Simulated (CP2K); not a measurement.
**CH3Cl2Pb− (SMILES [CH3][Pb-]([Cl])[Cl]) at PM3**

Aim: the vertical ionisation energy of CH3Cl2Pb− at PM3, from 2 runs. 

The results are computed with CP2K 2026.2.

**1. The molecule**

The species is CH3Cl2Pb− (7 atoms), meant as a singlet with charge -1. SMILES: `[CH3][Pb-]([Cl])[Cl]`. Geometry: a GFN2-xTB relaxation, a rough one for these elements and not checked as a minimum.

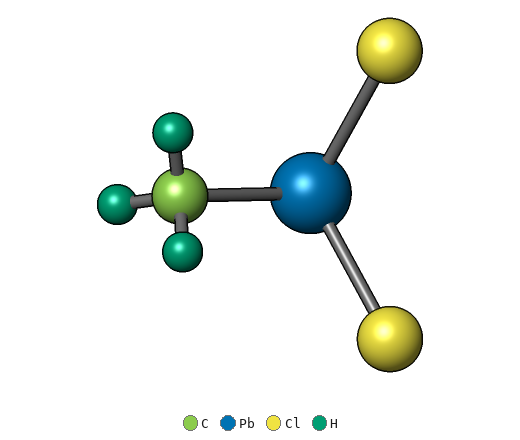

Viewed from a chosen angle; carbon green, lead blue, chlorine yellow, hydrogen teal.

**2. A single-point energy at PM3**

Contents of molecule.xyz:

```xyz
7

C     -1.033460    -0.001700    -0.010310
Pb     1.161720     0.001720    -0.982990
Cl     2.046150    -2.096670     0.289000
Cl     2.035410     2.105320     0.288230
H     -1.782520    -0.144760    -0.789970
H     -1.261030     0.933400     0.491200
H     -1.166290    -0.797300     0.714840
```

Contents of mol.inp:

```
&GLOBAL
  PROJECT_NAME mol
  RUN_TYPE ENERGY
  PRINT_LEVEL MEDIUM
&END GLOBAL

&FORCE_EVAL
  METHOD QUICKSTEP
  &DFT
    CHARGE -1
    ! Quickstep
    &QS
      METHOD PM3
      EPS_DEFAULT 1.0E-10
      &SE
        &COULOMB
          CUTOFF [angstrom] 50
          RC_RANGE [angstrom] 0
        &END COULOMB
        &EXCHANGE
          CUTOFF [angstrom] 50
          RC_RANGE [angstrom] 0
        &END EXCHANGE
      &END SE
    &END QS
    ! isolated system
    &POISSON
      PERIODIC NONE
      POISSON_SOLVER ANALYTIC
    &END POISSON
    &SCF
      SCF_GUESS ATOMIC
      EPS_SCF 1.0E-07
      MAX_SCF 100
      &DIAGONALIZATION
        ALGORITHM STANDARD
      &END DIAGONALIZATION
      &MIXING
        METHOD DIRECT_P_MIXING
        ALPHA 0.4
      &END MIXING
    &END SCF
    &PRINT
      &MOMENTS
        PERIODIC F
        REFERENCE COM
        MAX_MOMENT 1
      &END MOMENTS
      &MO ON
        ENERGIES T
        OCCUPATION_NUMBERS T
        NDIGITS 6
        &EACH
          QS_SCF 0
        &END EACH
        ADD_LAST NUMERIC
      &END MO
      &HIRSHFELD OFF
      &END HIRSHFELD
    &END PRINT
  &END DFT
  &SUBSYS
    ! box in angstrom
    &CELL
      ABC 13.8 14.2 11.7
      PERIODIC NONE
    &END CELL
    &TOPOLOGY
      COORD_FILE_NAME molecule.xyz
      COORD_FILE_FORMAT XYZ
      &CENTER_COORDINATES
      &END CENTER_COORDINATES
    &END TOPOLOGY
  &END SUBSYS
&END FORCE_EVAL
```

The run is started by

```console
$ OMP_NUM_THREADS=4 cp2k.psmp -i mol.inp > mol.out 2>&1
```

Output:

```text
CP2K| version string:                                       CP2K version 2026.2
[...]
 GLOBAL| Method name                                                        CP2K
[...]
 GLOBAL| Run type                                                         ENERGY
[...]
                             - Atoms:                                          7
[...]
                             - Spherical basis functions:                     19
[...]
 Number of electrons:                                                         26
[...]
     1 P_Mix/Diag. 0.40E+00    0.0     0.83577765       -28.7584178242 -2.88E+01
[...]
    21 DIIS/Diag.  0.31E-07    0.0     0.00000006       -32.2590485662  2.13E-14
  *** SCF run converged in    21 steps ***
  Core-core repulsion energy [eV]:                           1062.67360680611455
  Core Hamiltonian energy [eV]:                             -1351.90834069074958
  Two-electron integral energy [eV]:                        -1177.15723899322097
  Electronic energy [eV]:                                   -1940.48696018735973
  Total energy [eV]:                                         -877.81335338124529
  Atomic reference energy [eV]:                               873.03029877061897
  Heat of formation [kcal/mol]:                              -110.29986836997081
[...]
 SE_DIPOLE| Moment [Debye]          3.12268161       0.00938184       4.54641313
 SE_DIPOLE| Derivative [a.u.]       0.00000000       0.00000000       0.00000000
 ENERGY| Total FORCE_EVAL ( QS ) energy [hartree]            -32.259048566166378
[...]
```

It took 1.2 s on 4 threads of Intel Xeon Platinum 8259CL at 2.50GHz (Skylake/Cascade Lake), shared host; peak memory 0.18 GiB.

**3. Doublet neutral CH3Cl2Pb, same level**

molecule.xyz is that of step 2.

Contents of molecule.inp:

```
&GLOBAL
  PROJECT molecule
  RUN_TYPE ENERGY
  PRINT_LEVEL MEDIUM
&END GLOBAL

&FORCE_EVAL
  METHOD Quickstep
  &DFT
    CHARGE 0
    MULTIPLICITY 2
    UNRESTRICTED_KOHN_SHAM T
    &QS
      METHOD PM3
      EPS_DEFAULT 1.0E-10
      &SE
        &COULOMB
          CUTOFF [angstrom] 50
          RC_RANGE [angstrom] 0
        &END COULOMB
        &EXCHANGE
          CUTOFF [angstrom] 50
          RC_RANGE [angstrom] 0
        &END EXCHANGE
      &END SE
    &END QS
    # cluster boundary conditions
    &POISSON
      PERIODIC NONE
      POISSON_SOLVER ANALYTIC
    &END POISSON
    &SCF
      SCF_GUESS ATOMIC
      EPS_SCF 1.0E-07
      MAX_SCF 100
      &DIAGONALIZATION
        ALGORITHM STANDARD
      &END DIAGONALIZATION
      &MIXING
        METHOD DIRECT_P_MIXING
        ALPHA 0.4
      &END MIXING
    &END SCF
    # extra output
    &PRINT
      &MOMENTS
        PERIODIC F
        REFERENCE COM
        MAX_MOMENT 1
      &END MOMENTS
      &MO ON
        ENERGIES T
        OCCUPATION_NUMBERS T
        NDIGITS 6
        &EACH
          QS_SCF 0
        &END EACH
        ADD_LAST NUMERIC
      &END MO
      &HIRSHFELD OFF
      &END HIRSHFELD
    &END PRINT
  &END DFT
  &SUBSYS
    # box in angstrom
    &CELL
      ABC [angstrom] 13.8 14.2 11.7
      PERIODIC NONE
    &END CELL
    &TOPOLOGY
      COORD_FILE_NAME molecule.xyz
      COORD_FILE_FORMAT XYZ
      &CENTER_COORDINATES
      &END CENTER_COORDINATES
    &END TOPOLOGY
  &END SUBSYS
&END FORCE_EVAL
```

The run is started by

```console
$ OMP_NUM_THREADS=4 cp2k.psmp molecule.inp > molecule.out
```

Output:

```text
CP2K| version string:                                       CP2K version 2026.2
[...]
 GLOBAL| Method name                                                        CP2K
[...]
 GLOBAL| Run type                                                         ENERGY
[...]
                             - Atoms:                                          7
[...]
                             - Spherical basis functions:                     19
[...]
 Number of electrons:                                                         13
[...]
     1 P_Mix/Diag. 0.40E+00    0.0     0.46734991       -28.3753063515 -2.84E+01
[...]
    34 DIIS/Diag.  0.55E-07    0.0     0.00000008       -32.1003780366 -1.28E-13
  *** SCF run converged in    34 steps ***
  Core-core repulsion energy [eV]:                           1062.67360680611455
  Core Hamiltonian energy [eV]:                             -1314.17732361321509
  Two-electron integral energy [eV]:                        -1243.98398377414856
  Electronic energy [eV]:                                   -1936.16931550028926
  Total energy [eV]:                                         -873.49570869417460
  Atomic reference energy [eV]:                               873.03029877061897
  Heat of formation [kcal/mol]:                               -10.73260865393682
[...]
 SE_DIPOLE| Moment [Debye]          3.81125985       0.01085901       4.00056194
 SE_DIPOLE| Derivative [a.u.]       0.00000000       0.00000000       0.00000000
 ENERGY| Total FORCE_EVAL ( QS ) energy [hartree]            -32.100378036588353
[...]
```

It took 1.6 s on 4 threads of Intel Xeon Platinum 8259CL at 2.50GHz (Skylake/Cascade Lake), shared host; peak memory 0.18 GiB.

**4. Outcome**

At PM3:

| quantity | value |
| --- | --- |
| singlet CH3Cl2Pb−: total energy | -32.25905 Eh |
| singlet CH3Cl2Pb−: HOMO energy | -4.55 eV |
| singlet CH3Cl2Pb−: heat of formation | -110.3 kcal/mol |
| doublet neutral CH3Cl2Pb: total energy | -32.10038 Eh |
| doublet neutral CH3Cl2Pb: dipole moment | 5.53 D |
| doublet neutral CH3Cl2Pb: HOMO energy (highest over α and β) | -10.02 eV |
| doublet neutral CH3Cl2Pb: heat of formation | -10.7 kcal/mol |
| vertical ionisation energy (to the doublet neutral) | 4.318 eV |

What this shows: The vertical ionisation energy comes to 4.32 eV (417 kJ/mol). Mulliken charges (singlet CH3Cl2Pb−) run from -0.58 on Cl4 to +0.40 on Pb2. Mulliken charges (doublet neutral CH3Cl2Pb) run from -0.38 on Cl4 to +0.75 on Pb2.
